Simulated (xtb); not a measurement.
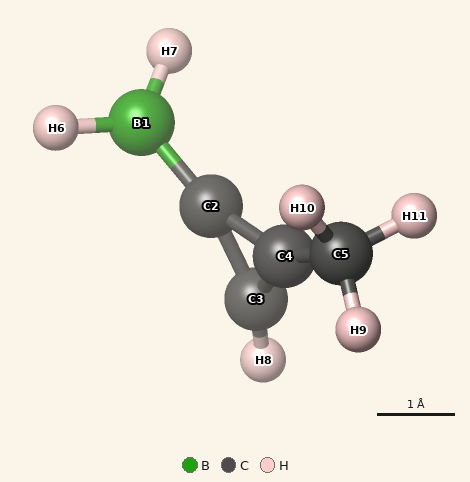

**Figure 1.** The input geometry (ball-and-stick view, seen at a tilt; atoms are numbered from 1 in the order of the input). Bond lengths as drawn: B–C 1.46 Å, B–H 1.15 to 1.19 Å, C–C 1.35 to 1.43 Å and C–H 1.08 to 1.10 Å.

## Calculation of the molecule and its ions of C4H6B (charge +1)

The run: calculation of the molecule and its ions of C4H6B, charge +1. Method and program: GFN2-xTB (xtb 6.7.1).

Input (mol.json)
```
{
 "schema_name": "qcschema_molecule",
 "schema_version": 2,
 "symbols": [
  "B",
  "C",
  "C",
  "C",
  "C",
  "H",
  "H",
  "H",
  "H",
  "H",
  "H"
 ],
 "geometry": [
  -4.13434093,
  -0.06565287,
  0.28698515,
  -1.45697884,
  -0.44893279,
  0.801276,
  0.48878522,
  -1.40674047,
  2.30034849,
  1.16583252,
  -0.13446724,
  0.18889324,
  2.9708649,
  0.89141972,
  -1.53622073,
  -5.13276639,
  1.79481085,
  1.0757266,
  -5.24387472,
  -1.46926773,
  -0.94444732,
  1.01013798,
  -2.47259892,
  3.95884584,
  4.74386075,
  1.38609333,
  -0.61311786,
  2.18498638,
  2.50576172,
  -2.56272185,
  3.40245756,
  -0.55854635,
  -2.95397452
 ],
 "molecular_charge": 1,
 "molecular_multiplicity": 1
}
```

File xcontrol
```
$scc
   guess=goedecker
$end
```

Command:
```bash
xtb mol.json --input xcontrol --wbo --vipea --parallel 1 > mol.out
```

Log
```
* xtb version 6.7.1
########################################################################
[ERROR] Program stopped due to fatal error
-2- reading geometry input 'mol.json' failed
-1- JSON support not enabled
########################################################################
```

Standard error
```
ERROR STOP
Error termination. Backtrace:
abnormal termination of xtb
```

Outcome

```tsv
quantity	value
outcome	refused by the program
hardware	1 thread of Arm Neoverse V1, 24 GiB of memory available, shared host
```

What went wrong

Settings noted for this run: method = gfn2-xtb; task = vipea; x = {"guess": "goedecker"}; geo = {"rattle": 0.01}; partner = rattled. The program refused the input.

Time and hardware: the xtb run behind this (11 atoms in its input) lasted 0.04 s of wall time on one thread of Arm Neoverse V1. The machine was shared, so the time is rough.
